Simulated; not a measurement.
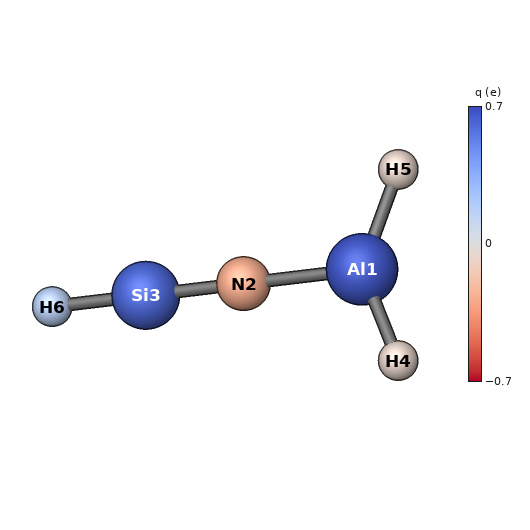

Atoms are coloured by their Mulliken charges. The species has charge +1 and is a spin singlet. The geometry was computed by an optimisation with PBE-D4/def2-SVP. No frequency run is at hand to confirm it as a minimum. Properties computed with RKS PBE-D4/def2-SVP.

List the Mulliken charges.

| atom | value (e) |
| --- | --- |
| Al1 | 0.65 |
| N2 | −0.27 |
| Si3 | 0.60 |
| H4 | −0.06 |
| H5 | −0.06 |
| H6 | 0.15 |

Mulliken values depend strongly on the basis set and can even reverse the polarity of a bond.

Cost: a run of the calculation behind this (6 atoms in its input) took 7 s of wall time on 2 threads of Arm Neoverse V2. The host was shared, so the time is rough. The program was a development build.
